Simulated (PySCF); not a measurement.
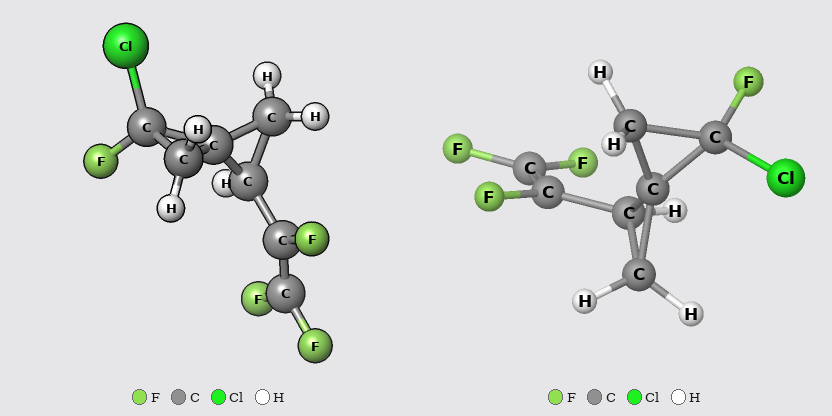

The same structure drawn twice, from different directions.

Computed geometry: PBE0-D3(BJ)/def2-SVP optimisation. No frequency run is at hand to confirm it as a minimum.

**Give the formula.**

C7H5ClF4, 17 atoms: 7 carbon, 5 hydrogen, 1 chlorine and 4 fluorine.

**Name some functional groups or characteristic bonds that it holds.**

Among them: alkene, C–F bond, C–Cl bond.

More results for the same structure follow; atom numbers are the same in all pictures, views and colours differ.

## Symmetry

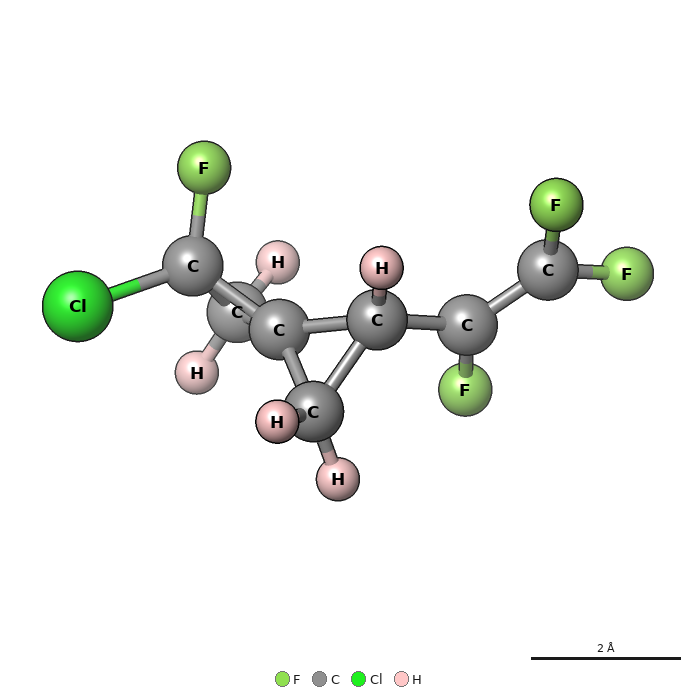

Atoms fade into the background with distance from the viewer. No frequency run is at hand to confirm it as a minimum. Masses are those of the most abundant isotopes; constants are for the rigid equilibrium geometry.

**What kind of rotor is it, and what are its rotational constants in cm⁻¹?**

An asymmetric top (C1): A = 0.0611, B = 0.0127, C = 0.0120 cm⁻¹. Ray's parameter κ is −0.97, close to the prolate limit.

## Charges

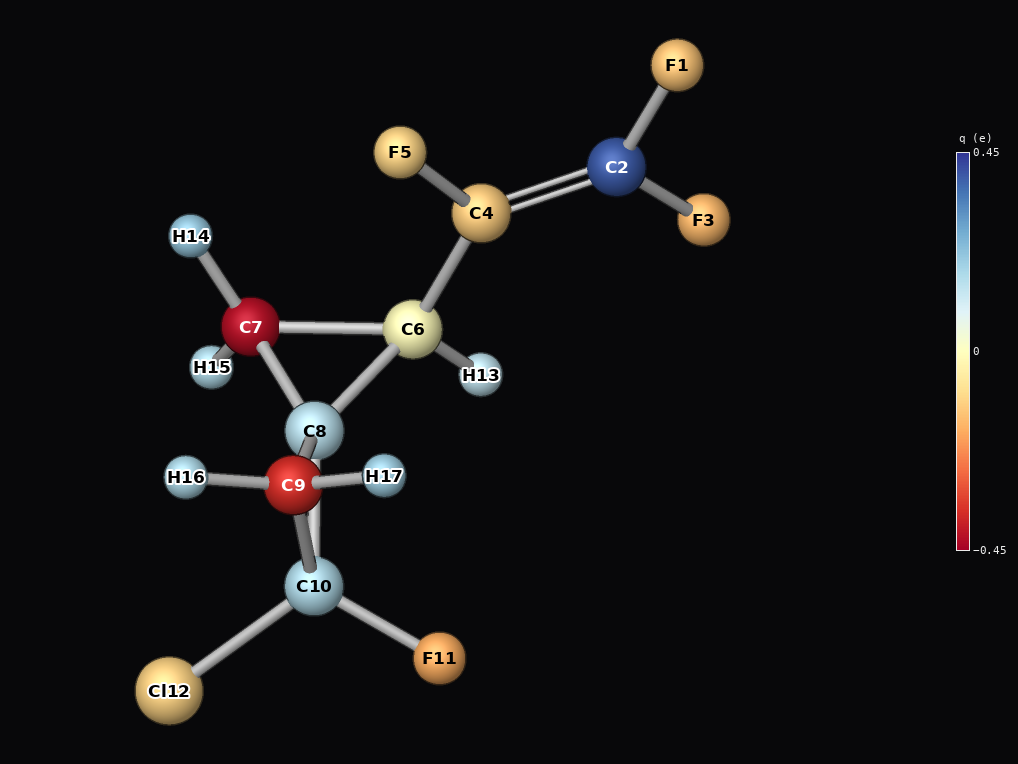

Atoms are coloured by their ESP-fitted charges. No frequency run is at hand to confirm it as a minimum. Method: PBE0/pcSseg-1 in chloroform (IEF-PCM) (PySCF 2.14.0).

Give the ESP-fitted charges atom by atom.

```
atom  value (e)
  F1      −0.14
  C2       0.39
  F3      −0.16
  C4      −0.12
  F5      −0.11
  C6      −0.01
  C7      −0.42
  C8       0.15
  C9      −0.36
 C10       0.17
 F11      −0.18
Cl12      −0.11
 H13       0.14
 H14       0.21
 H15       0.17
 H16       0.17
 H17       0.20
```

## Electronic properties

No frequency run is at hand to confirm it as a minimum. Method: PBE0/pcSseg-1 in chloroform (IEF-PCM) (PySCF 2.14.0).

**Give the HOMO energy (Kohn–Sham orbital) at this level.**

−6.93 eV.

**What is the dipole moment?**

1.50 D.

**Give the LUMO energy (Kohn–Sham orbital) at this level.**

0.15 eV.

## NMR shielding

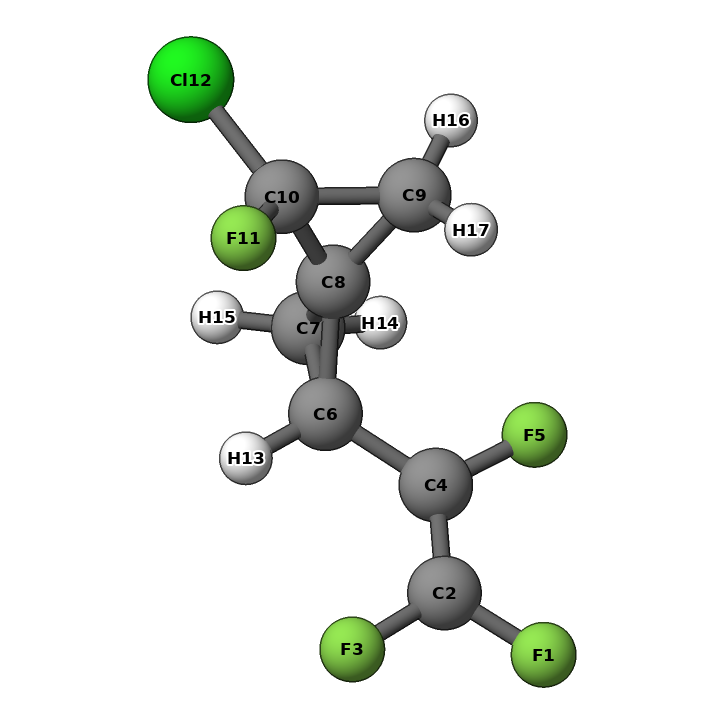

No frequency run is at hand to confirm it as a minimum. Level of theory: GIAO PBE0/pcSseg-1 NMR shielding, non-relativistic, IEF-PCM tetrahydrofuran (PySCF 2.14.0). Principal shieldings σ11 ≤ σ22 ≤ σ33, span Ω = σ33 − σ11, skew κ = 3(σiso − σ22)/Ω.

Give the shielding tensors of the Cl atoms.

```tsv
atom	σ11	σ22	σ33	σiso	Ω	κ
Cl12	406.1	755.1	1050.4	737.2	644.3	−0.08
```

Shieldings and span in ppm.

## Quadrupole coupling

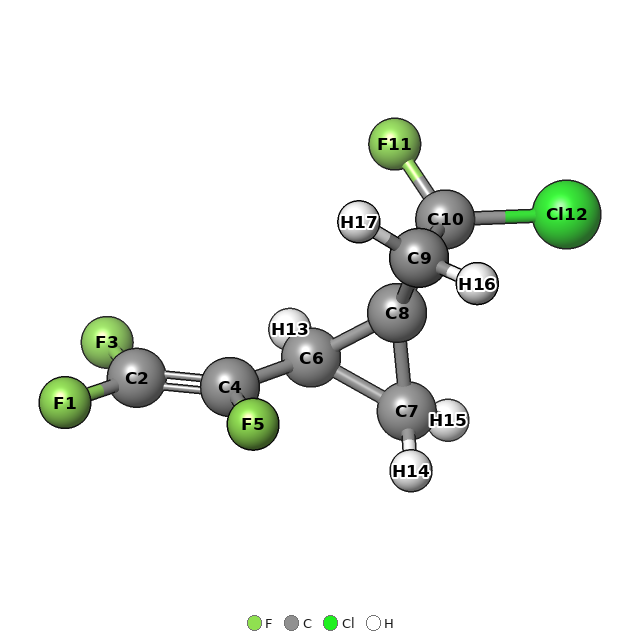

No frequency run is at hand to confirm it as a minimum. Electric field gradients from the ground-state density, PBE0/pcSseg-1 in chloroform (IEF-PCM) (PySCF 2.14.0), non-relativistic apart from any core potentials.

Give the largest field-gradient component, the quadrupole coupling constant and the asymmetry for 35Cl at Cl12 (Q = −81.7 mb), 2H at H13 (Q = 2.86 mb), 2H at H14 (Q = 2.86 mb).

```tsv
atom	V_zz (a.u.)	e²qQ/h (MHz)	η
Cl12	3.934	−75.5	0.04
H13	0.296	0.199	0.11
H14	0.300	0.202	0.06
```

Wall-clock times with 17 atoms in the input: PBE0/pcSseg-1 NMR shielding (2 runs), 90 s to 1.8 min each; PBE0-D3(BJ)/def2-SVP geometry optimisation, 4.7 min. They ran on one thread (processor not recorded). This isn't a like-for-like benchmark.
